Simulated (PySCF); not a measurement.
```xyz
17
charge 0, multiplicity 1
C     2.6894   -0.1908   -0.0483
O     1.5506    0.2220    0.6658
C     0.3148   -0.0591    0.0412
C    -0.4760    1.2015   -0.2126
C    -1.7205    1.0931    0.2281
Cl   -2.9531    2.2721    0.1438
C    -2.0074   -0.2709    0.8036
F    -2.7538   -1.0142   -0.0971
C    -0.6150   -0.8857    0.9591
H     3.5484    0.1833    0.5052
H     2.7053    0.2259   -1.0616
H     2.7469   -1.2841   -0.1101
H     0.4891   -0.5815   -0.9091
H    -0.0282    2.0627   -0.6725
H    -2.6005   -0.2448    1.7230
H    -0.6318   -1.9415    0.6969
H    -0.2653   -0.7758    1.9840
```

Geometry: an image of a reaction path computed with GFN2-xTB, not a minimum.

Describe the molecule in this file.

Formula C₆H₈ClFO. As SMILES it reads `CO[C@@H]1C=C(Cl)[C@@H](F)C1`. Independent rings (smallest set): 1 of 5 members. Among its groups: ether, alkene, C–F bond, C–Cl bond. Coordination: 4 C tetrahedral; 1 O bent; 2 C trigonal planar.

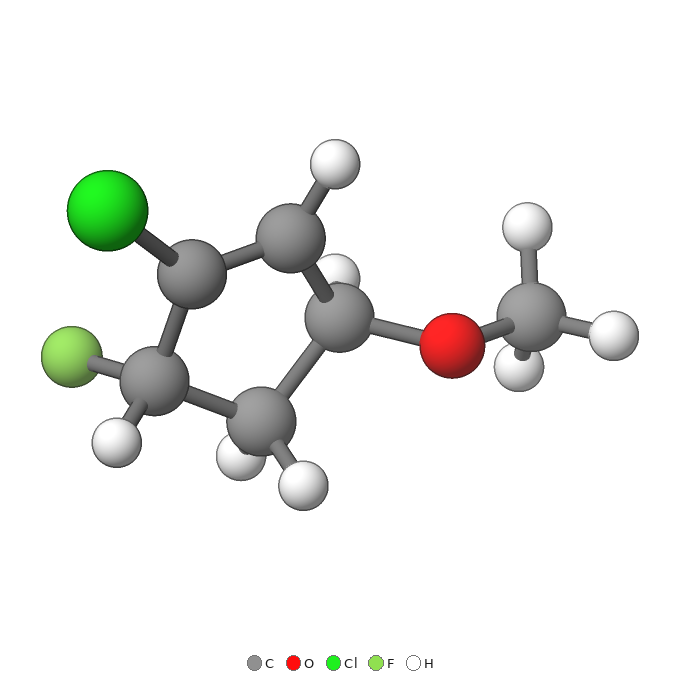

Cost: the PBE0/pcSseg-1 NMR shielding run behind this (17 atoms in its input) needed 30 s of wall time on one thread of Intel Xeon at 2.6 GHz, with a peak memory of 0.91 GiB. The host was shared, so the time is rough.
